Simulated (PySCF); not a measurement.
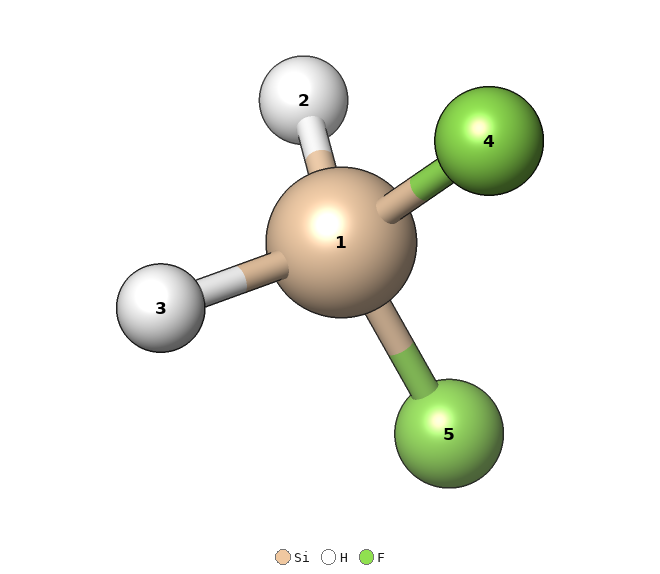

Numbered structure. The geometry was computed by an optimisation with PBE0-D4/def2-TZVP. No frequency run is at hand to confirm it as a minimum.

How are the neighbours of atom 1 arranged?

Si1 has 4 neighbours (H2 at 1.47, H3 at 1.47, F4 at 1.59, F5 at 1.59 Å); the arrangement is tetrahedral.

Timing: the PBE0-D4/def2-TZVP run behind this (5 atoms in its input) needed 51 s of wall time on 4 threads of Arm Neoverse V1. The host was shared, so the time is rough.
